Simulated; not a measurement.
# CHFOSe: rigid scan of one bond length, by script

How does the energy of CHFOSe change as one bond is stretched? Wanted for CHFOSe: a rigid scan of one bond length. SMILES: OC(F)=[Se].

Computed with an electronic-structure code, driven from Python. Level of theory: B3LYP/def2-SVP.

### 1 The structure

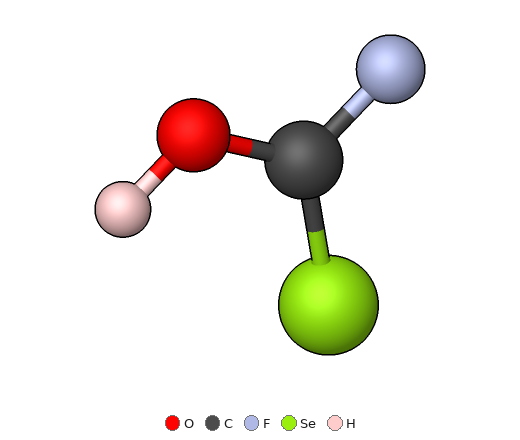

The structure that the script starts from, seen from a chosen angle (oxygen red, carbon dark grey, fluorine light blue, selenium green, hydrogen pink).

The script holds or builds the structure itself.

### 2 The script

Contents of chfose.py:

```python
"""Potential curve of CHFOSe along one bond."""

import dft as az
import matplotlib.pyplot as plt
import numpy as np

geometry = (
    az.Crystal.molecule()
    .atom("O", (0.2642, 0.9854, 0.1149))
    .atom("C", (0.2197, -0.3605, 0.1184))
    .atom("F", (1.236, -1.0211, 0.6528))
    .atom("Se", (-1.1066, -1.1975, -0.6041))
    .atom("H", (-0.5634, 1.52, -0.3235))
)

symbols = [site.symbol for site in geometry.cartesian_sites]
start = np.array([site.position_ang for site in geometry.cartesian_sites])
axis = (start[2] - start[1]) / np.linalg.norm(start[2] - start[1])
moving = [2]
lengths, energies = [1.166, 1.219, 1.272, 1.325, 1.378, 1.431, 1.484, 1.563], []
for length in lengths:
    xyz = start.copy()
    xyz[moving] += (length - np.linalg.norm(start[2] - start[1])) * axis
    point = az.Crystal.molecule()
    for symbol, place in zip(symbols, xyz):
        point = point.atom(symbol, place.tolist())
    calc = (
        point.calculation()
        .basis(gaussian="def2-SVP")
        .functional("b3lyp")
    )
    r = calc.run(threads=1, pin="off").report
    energies.append(r["free_energy_ev"])
    print(f"r = {length:6.3f} A  E = {energies[-1]:.5f} eV  <S^2> = {abs(r['mean_field']['state']['spin_squared']):.3f}")

# quartic fit about the minimum
fit = np.polynomial.Polynomial.fit(lengths, np.array(energies) - min(energies), 4).convert()
roots = [r.real for r in fit.deriv().roots() if abs(r.imag) < 1e-9 and fit.deriv(2)(r.real) > 0]
r_e = min(roots, key=lambda r: abs(r - lengths[int(np.argmin(energies))]))
print(f"minimum of the fit at {r_e:.4f} A, force constant {fit.deriv(2)(r_e):.2f} eV/A^2")
plt.figure(figsize=(4.5, 3))
plt.plot(lengths, np.array(energies) - min(energies), "o-")
plt.xlabel("bond length (A)")
plt.ylabel("E - E(min) (eV)")
plt.tight_layout()
plt.savefig("scan.png", dpi=100)
```

### 3 What the engine is handed

The engine receives this input (first run):

```yaml
crystal:
  periodic: [false, false, false]
  atoms:
    - { symbol: O, position_ang: [0.2642, 0.9854, 0.1149] }
    - { symbol: C, position_ang: [0.2197, -0.3605, 0.1184] }
    - { symbol: F, position_ang: [1.1142436535973042, -0.9419577758205048, 0.588776983648922] }
    - { symbol: Se, position_ang: [-1.1066, -1.1975, -0.6041] }
    - { symbol: H, position_ang: [-0.5634, 1.52, -0.3235] }
basis:
  gaussian:
    orbitals: def2-SVP
hamiltonian:
  xc: b3lyp
```

### 4 Launch

Started as:

```console
$ python chfose.py
```

What it wrote:

```text
r =  1.166 A  E = -71153.47374 eV  <S^2> = 0.000
r =  1.219 A  E = -71153.86705 eV  <S^2> = 0.000
r =  1.272 A  E = -71154.03819 eV  <S^2> = 0.000
r =  1.325 A  E = -71154.05157 eV  <S^2> = 0.000
r =  1.378 A  E = -71153.95462 eV  <S^2> = 0.000
r =  1.431 A  E = -71153.78223 eV  <S^2> = 0.000
r =  1.484 A  E = -71153.55996 eV  <S^2> = 0.000
r =  1.563 A  E = -71153.17486 eV  <S^2> = 0.000
minimum of the fit at 1.3031 A, force constant 46.05 eV/A^2
```

Wall time 19 s (1 thread of Arm Neoverse V1, shared host); peak memory 0.25 GiB.

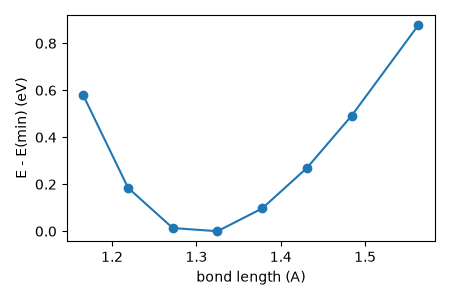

The script's own figure, scan.png.

### 5 Inputs of later runs

The engine's inputs for some of the other runs:

Run 3, against run 1:

```diff
@@ -6 +6 @@
-    - { symbol: F, position_ang: [1.1142436535973042, -0.9419577758205048, 0.588776983648922] }
+    - { symbol: F, position_ang: [1.1955658039243318, -0.9948175736223689, 0.6315385276170058] }
```

Run 4, against run 1:

```diff
@@ -6 +6 @@
-    - { symbol: F, position_ang: [1.1142436535973042, -0.9419577758205048, 0.588776983648922] }
+    - { symbol: F, position_ang: [1.2362268790878457, -1.021247472523301, 0.6529192996010477] }
```

Run 7, against run 1:

```diff
@@ -6 +6 @@
-    - { symbol: F, position_ang: [1.1142436535973042, -0.9419577758205048, 0.588776983648922] }
+    - { symbol: F, position_ang: [1.3582101045783872, -1.100537169226097, 0.7170616155531734] }
```

### 6 The runs side by side

One row for each of the 8 runs:

```
run  distance (Å)  energy from run 4 (eV)  SCF cycles  CPU time (s)
  1          1.17                  0.5778          17           2.1
  2          1.22                  0.1845          17           2.1
  3          1.27                  0.0134          17           2.1
  4          1.32                  0.0000          17           2.1
  5          1.38                  0.0970          17           2.1
  6          1.43                  0.2693          17           2.1
  7          1.48                  0.4916          17           2.1
  8          1.56                  0.8767          18           2.1
```

### 7 Results

| quantity | value |
| --- | --- |
| bond length at the fit's minimum | 1.3031 Å |
| runs compared | 8 |
| range of energy | 0.877 eV |
| lowest point, distance (Å) | 1.32 |

**Reading.** The curve has its lowest point inside the range, at 1.32. The ends stand 0.578 and 0.877 eV above it. The distance scanned is the script's pair 1, 2. Notes:
- The rest of the molecule is held rigid at a force-field or estimated start geometry, and the basis set is modest; single-reference methods fail as a bond breaks.
- b3lyp holds the VWN-RPA fit, as in Gaussian; the form of ORCA and Turbomole is b3lyp5.
- The orbitals are restricted, so S² is zero by construction.
